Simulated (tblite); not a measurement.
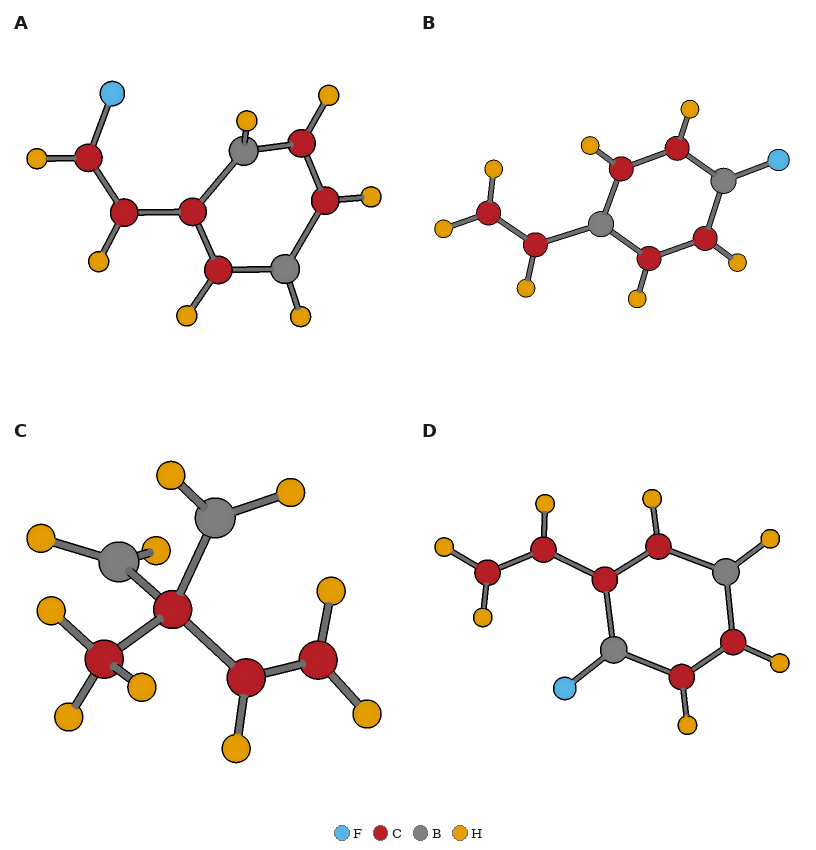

The picture comes from a calculation with tblite.

Q: Match each picture to its SMILES.
(1) BC(B)(C)C=C
(2) F/C=C\C1=CBC=CB1
(3) C=CC1=CBC=CB1F
(4) C=CB1C=CB(F)C=C1

A: A is (2), B is (4), C is (1), D is (3).

Time and hardware: 4 timed runs behind this (inputs of 16 atoms) took 1 to 1.3 s of wall time each, on one thread of AMD EPYC. The hosts were shared, so the times are rough.
